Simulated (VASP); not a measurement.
# H on W(110): binding against coverage, part 7 of 10

Aim: adsorption energy and work function of H on W(110) from low coverage to a full layer.

VASP 6.6.1, plane waves and PAW; the level of theory is named at each step.

So far. Step 14 (The vacuum level with the adsorbate, coverage 2/4 …): The vacuum level lies 4.62 eV above the Fermi level at the upper face; the two faces differ by 0.35 eV, the step that the slab's dipole of -0.055 e·Å makes.

**15. Relaxing the adsorbate, coverage 3/4, k-mesh 5×5×1**

Level of this step: PBE; plane waves and PAW (W, H) (VASP).

System of this step: H3W16 (W(110)). The cell holds 19 atoms: 16 W and 3 H. Its edges and angles: a = 6.344 Å, b = 5.494 Å, c = 21.729 Å, α = 90.0°, β = 90.0°, γ = 54.7°. It derives from W. 3 H over hollow sites of a 2 x 2 cell of W(110). Vacuum lies along c.

INCAR reads:

```
SYSTEM = H3W16
PREC = Normal
ENCUT = 320
EDIFF = 1E-05
NELM = 120
ISMEAR = 1
SIGMA = 0.15
LREAL = Auto
ALGO = Fast
GGA = PE
NBANDS = 68
LASPH = .TRUE.
LORBIT = 11
LWAVE = .FALSE.
LCHARG = .FALSE.
KPAR = 2
NCORE = 4
IBRION = 2
NSW = 45
ISIF = 2
EDIFFG = -0.03
POTIM = 0.4
MAXMIX = 40
IDIPOL = 3
LDIPOL = .TRUE.
DIPOL = 0.5 0.5 0.529
```

POSCAR reads:

```
H3W16
1.0
    6.3441232764      0.0000000000      0.0000000000
    3.1720616382      4.4859725894      0.0000000000
    0.0000000000      0.0000000000     21.7289588841
W H
16 3
Selective dynamics
Direct
    0.7500000000      0.5000000000      0.3451615000  F F F
    0.2500000000      0.5000000000      0.3451615000  F F F
    0.7500000000      0.0000000000      0.3451615000  F F F
    0.2500000000      0.0000000000      0.3451615000  F F F
    0.0000000000      0.0000000000      0.4483871700  F F F
    0.5000000000      0.0000000000      0.4483871700  F F F
    0.0000000000      0.5000000000      0.4483871700  F F F
    0.5000000000      0.5000000000      0.4483871700  F F F
    0.7500000000      0.5000000000      0.5519757600  T T T
    0.2500000000      0.5000000000      0.5519757600  T T T
    0.7500000000      0.0000000000      0.5519757600  T T T
    0.2500000000      0.0000000000      0.5519757600  T T T
    0.0000000000      0.0000000000      0.6509258000  T T T
    0.5000000000      0.0000000000      0.6509258000  T T T
    0.0000000000      0.5000000000      0.6509258000  T T T
    0.5000000000      0.5000000000      0.6509258000  T T T
    0.1875000000      0.1250000000      0.6877430300  T T T
    0.6875000000      0.1250000000      0.6877430300  T T T
    0.1875000000      0.6250000000      0.6877430300  T T T
```

KPOINTS reads:

```
Automatic mesh
0
Gamma
5 5 1
0 0 0
```

The projector-augmented-wave data sets are W and H (PBE family, release 64).

Launch:

```bash
mpirun -np 8 vasp_std
```

The log of the run:

```text
[banner, memory and clock lines left out]
running    8 mpi-ranks, on    1 nodes
[...]
LDA part: xc-table for (Slater+PW92), standard interpolation
 POSCAR, INCAR and KPOINTS ok, starting setup
[...]
entering main loop
       N       E                     dE             d eps       ncg     rms          rms(c)
DAV:   1     0.365681277558E+03    0.36568E+03   -0.29240E+04  1224   0.799E+02
DAV:   2    -0.167827038894E+03   -0.53351E+03   -0.50562E+03  1728   0.218E+02
DAV:   3    -0.217551092824E+03   -0.49724E+02   -0.47707E+02  1472   0.653E+01
DAV:   4    -0.221138127791E+03   -0.35870E+01   -0.35190E+01  2040   0.148E+01
[...]
RMM:  26    -0.208151798591E+03   -0.42325E-04   -0.41236E-06   688   0.419E-03    0.398E-03
RMM:  27    -0.208151811018E+03   -0.12427E-04   -0.15863E-06   551   0.326E-03    0.228E-03
RMM:  28    -0.208151816420E+03   -0.54015E-05   -0.81892E-07   510   0.286E-03
   1 F= -.20815182E+03 E0= -.20814902E+03  d E =-.208152E+03
[... from here on, the cycles between the ionic steps are left out ...]
   2 F= -.20841469E+03 E0= -.20841286E+03  d E =-.262871E+00
   3 F= -.20851941E+03 E0= -.20851718E+03  d E =-.367598E+00
   4 F= -.20863421E+03 E0= -.20863279E+03  d E =-.114796E+00
   5 F= -.20868574E+03 E0= -.20868514E+03  d E =-.166323E+00
   6 F= -.20874673E+03 E0= -.20874722E+03  d E =-.609966E-01
   7 F= -.20876019E+03 E0= -.20876156E+03  d E =-.744566E-01
   8 F= -.20879772E+03 E0= -.20879873E+03  d E =-.375297E-01
   9 F= -.20880456E+03 E0= -.20880537E+03  d E =-.443694E-01
  10 F= -.20882448E+03 E0= -.20882644E+03  d E =-.199118E-01
  11 F= -.20882457E+03 E0= -.20882661E+03  d E =-.200031E-01
  12 F= -.20882717E+03 E0= -.20882922E+03  d E =-.260046E-02
  13 F= -.20882724E+03 E0= -.20882929E+03  d E =-.267504E-02
  14 F= -.20882810E+03 E0= -.20882997E+03  d E =-.858266E-03
  15 F= -.20882811E+03 E0= -.20883000E+03  d E =-.868930E-03
  16 F= -.20882811E+03 E0= -.20882999E+03  d E =-.870295E-03
  17 F= -.20882837E+03 E0= -.20883020E+03  d E =-.254340E-03
 trial-energy change:   -0.000254  1 .order   -0.000255   -0.000503   -0.000008
 step:   2.0814(harm=  2.0814)  dis= 0.00308  next Energy=  -208.828367 (dE=-0.255E-03)
 reached required accuracy - stopping structural energy minimisation
```

The job ended after 96 s (8 MPI ranks of Intel Xeon 6975P-C (Granite Rapids), shared host; peak memory 1.5 GiB; 13 min of CPU time).

Parts of OUTCAR (step 15):

```text
  Total      -24.6870748    -12.5461308     -7.4678889      0.0000000      0.2040008      0.0000000
  in kB      -63.9606795    -32.5052302    -19.3482318      0.0000000      0.5285370      0.0000000
  external PRESSURE =     -38.6047139 kB  Pullay stress =       0.0000000 kB

 POSITION                                       TOTAL-FORCE (eV/Angst)
 -----------------------------------------------------------------------------------
      6.34412      2.24299      7.50000         0.000000      0.000358      0.681594
      3.17206      2.24299      7.50000         0.000000     -0.030862      0.648482
      4.75809      0.00000      7.50000         0.021464      0.033205      0.660637
      1.58603      0.00000      7.50000        -0.021464      0.033205      0.660637
      0.00000      0.00000      9.74299         0.000000     -0.007269     -0.728256
      3.17206      0.00000      9.74299         0.000000     -0.009849     -0.615513
      1.58603      2.24299      9.74299        -0.010039     -0.044459     -0.658294
      4.75809      2.24299      9.74299         0.010039     -0.044459     -0.658294
      6.34412      2.22091     11.99796        -0.000000     -0.000566      0.002682
      3.17206      2.24264     11.99867         0.000000      0.006921      0.024511
      7.93030      4.46924     11.99813        -0.000140      0.010176     -0.004404
      4.75795      4.46924     11.99813         0.000140      0.010176     -0.004404
      3.17206      4.43573     14.23676         0.000000      0.022778      0.000261
      6.34412      4.40422     14.17439         0.000000     -0.009422      0.005872
[...]
-----------------------------------------------------------------------------------
    total drift:                                0.000017     -0.011716     -0.003234

  FREE ENERGIE OF THE ION-ELECTRON SYSTEM (eV)
  ---------------------------------------------------
  free  energy   TOTEN  =      -208.8283661233 eV

  energy  without entropy=     -208.8338676849  energy(sigma->0) =     -208.83019998

[... 2 parts as in an earlier step ...]

[... 2 further parts left out ...]
[key lines of the parts left out:]
E-fermi :   0.5848
```

The steps of the relaxation:

| step | energy less that of the first step (eV) | largest force (eV/Å) |
| --- | --- | --- |
| 1 | 0.0000 | 1.2448 |
| 2 | -0.2629 | 0.9750 |
| 3 | -0.3676 | 0.8153 |
| 4 | -0.4824 | 0.4546 |
| 5 | -0.5339 | 0.7694 |
| 6 | -0.5949 | 0.3699 |
| 7 | -0.6084 | 0.4176 |
| 8 | -0.6459 | 0.2732 |
| 9 | -0.6527 | 0.3422 |
| 10 | -0.6727 | 0.1266 |
| 11 | -0.6728 | 0.1452 |
| 12 | -0.6754 | 0.0673 |
| 13 | -0.6754 | 0.0766 |
| 14 | -0.6763 | 0.0432 |
| 15 | -0.6763 | 0.0402 |
| 16 | -0.6763 | 0.0403 |
| 17 | -0.6765 | 0.0255 |

The atoms that moved most (Å):

| atom | dx | dy | dz | length |
| --- | --- | --- | --- | --- |
| H17 | -0.037 | 0.095 | 0.363 | 0.377 |
| H18 | 0.037 | 0.095 | 0.363 | 0.377 |
| H19 | 0.000 | 0.062 | 0.361 | 0.367 |
| W13 | 0.000 | -0.050 | 0.093 | 0.106 |
| W14 | 0.000 | -0.082 | 0.030 | 0.087 |
| W15 | -0.014 | -0.034 | 0.042 | 0.056 |
| W16 | 0.014 | -0.034 | 0.042 | 0.056 |
| W9 | 0.000 | -0.022 | 0.004 | 0.022 |

The relaxed structure:

```xyz
19
Lattice="6.3441 0.0000 0.0000 3.1721 4.4860 0.0000 0.0000 0.0000 21.7290" Properties=species:S:1:pos:R:3
W     6.3441    2.2430    7.5000
W     3.1721    2.2430    7.5000
W     4.7581    0.0000    7.5000
W     1.5860    0.0000    7.5000
W     0.0000    0.0000    9.7430
W     3.1721    0.0000    9.7430
W     1.5860    2.2430    9.7430
W     4.7581    2.2430    9.7430
W     6.3441    2.2209   11.9980
W     3.1721    2.2426   11.9987
W     4.7582   -0.0167   11.9981
W     1.5859   -0.0167   11.9981
W     0.0000   -0.0502   14.2368
W     3.1721   -0.0818   14.1744
W     1.5716    2.2085   14.1860
W     4.7725    2.2085   14.1860
H     1.5490    0.6559   15.3067
H     4.7951    0.6559   15.3067
H     3.1721    2.8660   15.3053
```

The run ended after 17 ionic steps, 0.677 eV below its first step, once the forces on the free atoms met EDIFFG = -0.03.

**16. The vacuum level with the adsorbate, coverage 3/4, k-mesh 5×5×1**

INCAR reads:

```
SYSTEM = H3W16
PREC = Normal
ENCUT = 320
EDIFF = 1E-06
NELM = 120
ISMEAR = 1
SIGMA = 0.15
LREAL = Auto
ALGO = Fast
GGA = PE
NBANDS = 68
LASPH = .TRUE.
LORBIT = 11
LWAVE = .FALSE.
LCHARG = .FALSE.
KPAR = 2
NCORE = 4
IDIPOL = 3
LDIPOL = .TRUE.
DIPOL = 0.5 0.5 0.532
LVHAR = .TRUE.
LVACPOTAV = .TRUE.
```

POSCAR reads:

```
H3W16
1.0
    6.3441232764      0.0000000000      0.0000000000
    3.1720616382      4.4859725894      0.0000000000
    0.0000000000      0.0000000000     21.7289588841
W H
16 3
Selective dynamics
Direct
    0.7500000000      0.5000000000      0.3451615000  F F F
    0.2500000000      0.5000000000      0.3451615000  F F F
    0.7500000000      0.0000000000      0.3451615000  F F F
    0.2500000000      0.0000000000      0.3451615000  F F F
    0.0000000000      0.0000000000      0.4483871700  F F F
    0.5000000000      0.0000000000      0.4483871700  F F F
    0.0000000000      0.5000000000      0.4483871700  F F F
    0.5000000000      0.5000000000      0.4483871700  F F F
    0.7524610842      0.4950778317      0.5521646809  T T T
    0.2500387190      0.4999225620      0.5521969822  T T T
    0.7518884322      0.9962694127      0.5521722340  T T T
    0.2518421552      0.9962694127      0.5521722340  T T T
    0.0056003041      0.9887993917      0.6551976433  T T T
    0.5091124740      0.9817750519      0.6523272339  T T T
    0.0015692205      0.4923185207      0.6528621657  T T T
    0.5061122589      0.4923185207      0.6528621657  T T T
    0.1710578848      0.1462191025      0.7044366033  T T T
    0.6827230127      0.1462191025      0.7044366033  T T T
    0.1805642551      0.6388714899      0.7043750289  T T T
```

KPOINTS is that of step 15.

Launch:

```bash
mpirun -np 8 vasp_std
```

The log of the run:

```text
[... set-up lines as in an earlier step ...]
 entering main loop
       N       E                     dE             d eps       ncg     rms          rms(c)
DAV:   1     0.356883062523E+03    0.35688E+03   -0.29158E+04  1224   0.799E+02
DAV:   2    -0.167877933765E+03   -0.52476E+03   -0.49608E+03  1724   0.216E+02
DAV:   3    -0.217727198166E+03   -0.49849E+02   -0.47743E+02  1448   0.649E+01
DAV:   4    -0.221560806837E+03   -0.38336E+01   -0.37623E+01  2040   0.152E+01
[...]
RMM:  29    -0.208828372632E+03   -0.21822E-05   -0.43912E-07   804   0.142E-03    0.103E-03
RMM:  30    -0.208828373664E+03   -0.10317E-05   -0.22054E-07   639   0.112E-03    0.720E-04
RMM:  31    -0.208828374335E+03   -0.67105E-06   -0.14450E-07   539   0.954E-04
 [... a notice as in an earlier step ...]

   1 F= -.20882837E+03 E0= -.20883021E+03  d E =0.549823E-02
```

It took 21 s on 8 MPI ranks; peak memory 1.4 GiB; 2.6 min of CPU time.

Parts of OUTCAR (step 16):

```text
  Total      -24.6894934    -12.5459790     -7.4690643      0.0000000      0.2033256      0.0000000
  in kB      -63.9669455    -32.5048369    -19.3512772      0.0000000      0.5267877      0.0000000
  external PRESSURE =     -38.6076866 kB  Pullay stress =       0.0000000 kB

 POSITION                                       TOTAL-FORCE (eV/Angst)
 -----------------------------------------------------------------------------------
      6.34412      2.24299      7.50000         0.000000      0.000224      0.681322
      3.17206      2.24299      7.50000         0.000000     -0.030976      0.648202
      4.75809      0.00000      7.50000         0.021595      0.033115      0.660469
      1.58603      0.00000      7.50000        -0.021595      0.033115      0.660469
      0.00000      0.00000      9.74299         0.000000     -0.007773     -0.728630
      3.17206      0.00000      9.74299         0.000000     -0.010641     -0.615328
      1.58603      2.24299      9.74299        -0.010140     -0.044805     -0.658147
      4.75809      2.24299      9.74299         0.010140     -0.044805     -0.658147
      6.34412      2.22091     11.99796         0.000000      0.001534      0.002749
      3.17206      2.24264     11.99867         0.000000      0.008682      0.022147
      7.93030      4.46924     11.99813        -0.000916      0.009401     -0.003027
      4.75795      4.46924     11.99813         0.000916      0.009401     -0.003027
      3.17206      4.43573     14.23676         0.000000      0.021527      0.000688
      6.34412      4.40422     14.17439        -0.000000     -0.008783      0.004514
[...]
-----------------------------------------------------------------------------------
    total drift:                                0.000017     -0.009096     -0.001250

  FREE ENERGIE OF THE ION-ELECTRON SYSTEM (eV)
  ---------------------------------------------------
  free  energy   TOTEN  =      -208.8283743347 eV

  energy  without entropy=     -208.8338725643  energy(sigma->0) =     -208.83020708

[... 2 parts as in an earlier step ...]

[... 1 further part left out ...]
[key lines of the parts left out:]
E-fermi :   0.5871
```

The planar average of the electrostatic potential oscillates, so the rows of the table below give means over windows of 2 Å about each position, cut where the curve ends. Its maxima inside the range that stand out by 2 % of the span (Å: eV): 1.7: 4.94, 8.6: -2.51, 10.9: -2.64, 13.1: -2.99. Its minima: 7.5: -11.9, 9.7: -12.5, 12.0: -12.5, 14.1: -12.2.

Zero at the Fermi level. Planar average of the electrostatic potential against height; means over each step:

| height (Å) | planar average of the electrostatic potential (eV) |
| --- | --- |
| 0 | 4.69 |
| 2 | 4.94 |
| 4 | 4.91 |
| 6 | 1.22 |
| 8 | -7.51 |
| 10 | -8.24 |
| 12 | -8.44 |
| 14 | -8.30 |
| 16 | 1.89 |
| 18 | 4.56 |
| 20 | 4.58 |

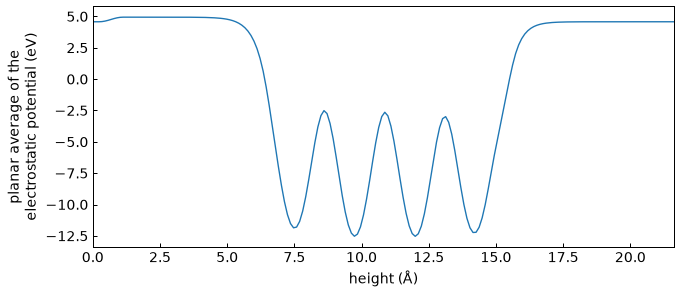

Planar average of the electrostatic potential against height.

At the end the adsorbate's closest contact with the slab is H-W at 1.90 Å, 1.57 Å to the side of the slab's atom, and its lowest atom lies 1.07 Å above the highest atom of the slab.

The vacuum level lies 4.57 eV above the Fermi level at the upper face; the two faces differ by 0.37 eV, the step that the slab's dipole of -0.058 e·Å makes.

VASP counts the dipole in electrons times Å, so a positive number points the physical dipole along −c.

The program found no field-free point at its default tolerance, but its printed level agrees with the flat part of the planar average.

(Part 7 of 10 ends here.)

[Lines on the potential files, build, host, timing and source positions are cut from VASP's logs without a mark.]

[Logs are printed without paths, hosts, clocks, repeated set-up lines and the standing remarks that a program may print on its own settings, such as how far it seeks lower states.]

[Hosts, paths, dates, database ids (printed as entryN), source tags and the programs' standing remarks are cut or masked in the printed files.]

[Runs that stopped without an error message from VASP are left out.]

[In band tables of VASP the shares of atoms and orbitals are scaled to a sum of 1 inside the atoms' spheres.]
